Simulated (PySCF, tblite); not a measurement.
**B₂H₁₀N₄O₂, a fragment of a glass network (2-ring): NMR shifts**

Wanted: the NMR shifts for `N[B-]1(N)[OH+][B-](N)(N)[OH+]1`. It is drawn as: B4 B4, NH2 ends, O bridges.

Computed with tblite 0.8.0 and PySCF 2.14.0; each step states its level. No surroundings beyond the atoms listed, unless a continuum is named. Atoms count from 0, parts from 1.

## 1. Starting point

18 atoms, charge 0, multiplicity 1; geometry: distance geometry start.

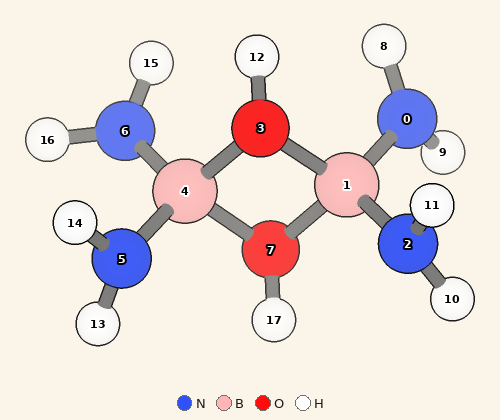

The starting geometry (nitrogen blue, boron pink, oxygen red, hydrogen white), atoms numbered.

## 2. Relaxing the cluster with GFN2-xTB

What the job is given:

```
{"job": {"kind": "relax", "xc": "GFN2-xTB", "basis": "xTB"}, "charge": 0, "multiplicity": 1}
N     -1.262739     0.708545    -2.958427
B     -0.496472    -0.153454    -1.984321
N     -0.675098    -1.689348    -2.159254
O      0.990606     0.206026    -1.936647
B      0.831398     0.707295    -0.506712
N      1.644578    -0.182383     0.496393
N      1.041173     2.206317    -0.369152
O     -0.630990     0.302781    -0.542202
H     -0.772838     1.478321    -3.438512
H     -2.248005     0.855393    -2.773237
H     -1.594534    -2.050227    -1.922558
H     -0.170255    -2.134599    -2.914714
H      1.257352     0.918935    -2.559087
H      1.271502    -0.264396     1.420199
H      2.668074    -0.174024     0.406489
H      1.004049     2.763825    -1.205327
H      1.701022     2.512390     0.379034
H     -0.894597    -0.392159     0.075607
```

With the program's defaults for keys left out, this is: GFN2-xTB geometry optimisation, gas phase.

The run is started by

```bash
> OMP_NUM_THREADS=1 python cluster_run.py task.json out
```

This one command runs all jobs of the session in turn.

The log of the run:

```text
step      E/eV     max force
  0    -747.49891    2.430
  1    -747.82230    1.147
  2    -747.98013    0.571
  3    -748.01534    0.511
  4    -748.03956    0.448
  5    -748.06938    0.344
  6    -748.08457    0.300
  7    -748.10033    0.360
  8    -748.11567    0.392
  9    -748.12883    0.279
 10    -748.13871    0.241
 11    -748.14846    0.266
 12    -748.16110    0.356
 13    -748.17691    0.329
 14    -748.19195    0.296
 15    -748.20748    0.361
 16    -748.23030    0.529
 17    -748.25362    0.812
 18    -748.22517    1.813
 19    -748.29359    0.414
 20    -748.30534    0.368
 21    -748.31805    0.260
 22    -748.32936    0.312
 23    -748.33900    0.298
 24    -748.35922    0.334
 25    -748.37545    0.315
 26    -748.38894    0.300
 27    -748.39863    0.290
 28    -748.39766    0.510
 29    -748.41181    0.239
 30    -748.41836    0.199
 31    -748.43550    0.294
 32    -748.44557    0.371
 33    -748.46110    0.441
 34    -748.48018    0.484
 35    -748.49172    0.869
 36    -748.50979    0.474
 37    -748.53026    0.458
 38    -748.57151    1.306
 39    -748.62575    0.561
 40    -748.69637    0.764
 41    -748.76008    1.007
 42    -748.82635    0.849
 43    -748.86569    1.886
 44    -748.97987    1.383
 45    -749.03616    0.509
 46    -749.08370    0.641
 47    -749.13121    0.664
 48    -749.19456    0.783
 49    -749.23901    0.701
 50    -749.26919    0.767
 51    -749.29864    1.112
 52    -749.34377    0.718
 53    -749.37932    0.556
 54    -749.41819    0.381
 55    -749.45255    0.708
 56    -749.48132    0.523
 57    -749.51274    0.510
 58    -749.53334    0.434
 59    -749.54254    0.533
 60    -749.55352    0.236
 61    -749.56421    0.306
 62    -749.57474    0.190
 63    -749.58289    0.234
 64    -749.59016    0.231
 65    -749.59678    0.170
 66    -749.60243    0.205
 67    -749.60767    0.224
 68    -749.61321    0.204
 69    -749.61836    0.146
 70    -749.62191    0.169
 71    -749.62410    0.144
 72    -749.62594    0.144
 73    -749.62750    0.091
 74    -749.62868    0.088
 75    -749.62974    0.095
 76    -749.63108    0.087
 77    -749.63231    0.082
 78    -749.63347    0.065
 79    -749.63441    0.063
 80    -749.63543    0.075
 81    -749.63653    0.069
 82    -749.63754    0.061
 83    -749.63833    0.069
 84    -749.63893    0.058
 85    -749.63955    0.065
 86    -749.64024    0.062
 87    -749.64097    0.071
 88    -749.64177    0.080
 89    -749.64265    0.075
 90    -749.64357    0.088
 91    -749.64452    0.084
 92    -749.64553    0.070
 93    -749.64659    0.072
 94    -749.64770    0.072
 95    -749.64896    0.073
 96    -749.65054    0.100
 97    -749.65258    0.140
 98    -749.65504    0.146
 99    -749.65800    0.148
100    -749.66161    0.146
101    -749.66588    0.143
102    -749.66923    0.163
103    -749.67140    0.137
104    -749.67257    0.164
105    -749.67432    0.123
106    -749.67616    0.111
107    -749.67858    0.148
108    -749.68100    0.128
109    -749.68250    0.196
110    -749.68411    0.140
111    -749.68558    0.072
112    -749.68614    0.067
113    -749.68656    0.090
114    -749.68714    0.096
115    -749.68817    0.086
116    -749.68950    0.082
117    -749.69069    0.097
118    -749.69215    0.106
119    -749.69363    0.091
120    -749.69494    0.117
121    -749.69565    0.152
122    -749.69704    0.098
123    -749.69788    0.077
124    -749.69984    0.084
125    -749.70153    0.113
126    -749.70316    0.140
127    -749.70429    0.087
128    -749.70510    0.069
129    -749.70562    0.067
130    -749.70657    0.070
131    -749.70744    0.080
132    -749.70831    0.078
133    -749.70901    0.079
134    -749.70969    0.073
135    -749.71067    0.065
136    -749.71168    0.079
137    -749.71272    0.112
138    -749.71361    0.076
139    -749.71456    0.129
140    -749.71544    0.076
141    -749.71635    0.074
142    -749.71721    0.076
143    -749.71818    0.051
144    -749.71914    0.059
145    -749.71993    0.068
146    -749.72058    0.070
147    -749.72120    0.082
148    -749.72189    0.077
149    -749.72253    0.059
150    -749.72292    0.050
151    -749.72324    0.043
152    -749.72354    0.039
153    -749.72389    0.049
154    -749.72423    0.045
155    -749.72455    0.045
156    -749.72493    0.048
157    -749.72550    0.062
158    -749.72632    0.081
159    -749.72723    0.085
160    -749.72794    0.090
161    -749.72836    0.064
162    -749.72882    0.069
163    -749.72939    0.079
164    -749.73019    0.074
165    -749.73117    0.067
166    -749.73231    0.088
167    -749.73348    0.094
168    -749.73475    0.104
169    -749.73573    0.116
170    -749.73672    0.076
171    -749.73766    0.077
172    -749.73819    0.088
173    -749.73874    0.054
174    -749.73929    0.055
175    -749.73997    0.053
176    -749.74059    0.049
177    -749.74107    0.073
178    -749.74153    0.047
179    -749.74195    0.038
180    -749.74224    0.043
181    -749.74254    0.054
182    -749.74299    0.075
183    -749.74348    0.058
184    -749.74386    0.047
185    -749.74413    0.038
186    -749.74444    0.049
187    -749.74485    0.059
188    -749.74535    0.062
189    -749.74591    0.052
190    -749.74652    0.060
191    -749.74717    0.066
192    -749.74779    0.058
193    -749.74824    0.048
194    -749.74856    0.050
195    -749.74885    0.052
196    -749.74923    0.051
197    -749.74973    0.048
198    -749.75021    0.052
199    -749.75061    0.039
200    -749.75099    0.049
201    -749.75099    0.049
202    -749.75547    0.143
203    -749.75715    0.086
204    -749.75951    0.087
205    -749.76008    0.329
206    -749.76210    0.271
207    -749.73448    0.779
208    -749.75400    0.462
209    -749.74867    0.698
210    -749.75835    0.499
211    -749.75731    0.677
212    -749.76145    0.245
213    -749.75981    0.467
214    -749.76457    0.054
215    -749.76536    0.068
216    -749.76550    0.245
217    -749.76666    0.100
218    -749.76607    0.195
219    -749.76694    0.199
220    -749.76624    0.294
221    -749.76885    0.077
222    -749.76914    0.185
223    -749.77038    0.084
224    -749.76864    0.361
225    -749.77119    0.156
226    -749.76295    0.437
227    -749.76887    0.252
228    -749.76913    0.250
229    -749.77212    0.155
230    -749.77189    0.180
231    -749.77332    0.145
232    -749.77256    0.174
233    -749.77430    0.060
234    -749.77427    0.125
235    -749.77491    0.085
236    -749.77510    0.104
237    -749.77579    0.065
238    -749.77565    0.149
239    -749.77626    0.086
240    -749.77272    0.300
241    -749.77661    0.056
242    -749.77587    0.196
243    -749.77689    0.044
244    -749.77677    0.133
245    -749.77712    0.036
246    -749.77719    0.030
247    -749.77734    0.041
248    -749.77748    0.061
249    -749.77763    0.058
250    -749.77777    0.048
251    -749.77786    0.068
252    -749.77790    0.090
253    -749.77763    0.085
254    -749.77786    0.093
255    -749.77790    0.089
256    -749.77826    0.022
257    -749.77830    0.028
258    -749.77834    0.016
259    -749.77837    0.012
260    -749.77838    0.012
261    -749.77839    0.013
262    -749.77840    0.013
263    -749.77842    0.017
264    -749.77844    0.010
265    -749.77845    0.010
266    -749.77846    0.011
267    -749.77846    0.006
```

Run time: 14 s. Hardware: 1 thread of Arm Neoverse V1, shared host.

Step by step: (the energy doesn't fall at every step)

```
step  energy from step 0 (eV)  largest force (eV/Å)
   0                   0.0000                2.4293
  11                  -0.6495                0.2652
  22                  -0.8304                0.3121
  33                  -0.9622                0.4410
  44                  -1.4810                1.3827
  55                  -1.9536                0.7080
  66                  -2.1035                0.2048
  77                  -2.1334                0.0817
  88                  -2.1429                0.0803
  99                  -2.1591                0.1473
 110                  -2.1852                0.1401
 121                  -2.1967                0.1519
 132                  -2.2094                0.0780
 143                  -2.2193                0.0507
 154                  -2.2253                0.0448
 165                  -2.2323                0.0677
 176                  -2.2417                0.0488
 187                  -2.2459                0.0585
 198                  -2.2513                0.0514
 209                  -2.2498                0.6984
 220                  -2.2673                0.2940
 231                  -2.2744                0.1456
 242                  -2.2770                0.1962
 253                  -2.2787                0.0852
 264                  -2.2795                0.0104
 267                  -2.2795                0.0065
```

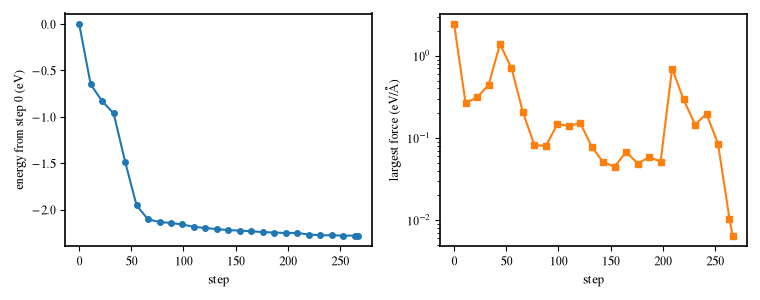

Energy and force, step by step.

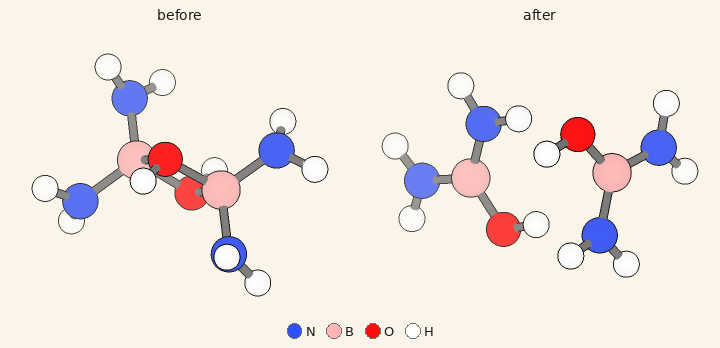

Before and after, at one scale.

Close pairs (by a distance rule), those that changed most:

| bond | before (Å) | after (Å) | change (Å) |
| --- | --- | --- | --- |
| B1–O7 | 1.519 | 4.019 | +2.500 |
| O3–B4 | 1.524 | 3.465 | +1.941 |
| B1–O3 | 1.531 | 1.371 | -0.160 |
| B4–N5 | 1.568 | 1.422 | -0.146 |
| B4–O7 | 1.518 | 1.374 | -0.144 |
| B1–N2 | 1.556 | 1.413 | -0.143 |
| B4–N6 | 1.520 | 1.405 | -0.115 |
| N0–B1 | 1.510 | 1.416 | -0.094 |

Bonds of the start that broke: B1–O7, O3–B4.

(Continued in part 2 of 2.)
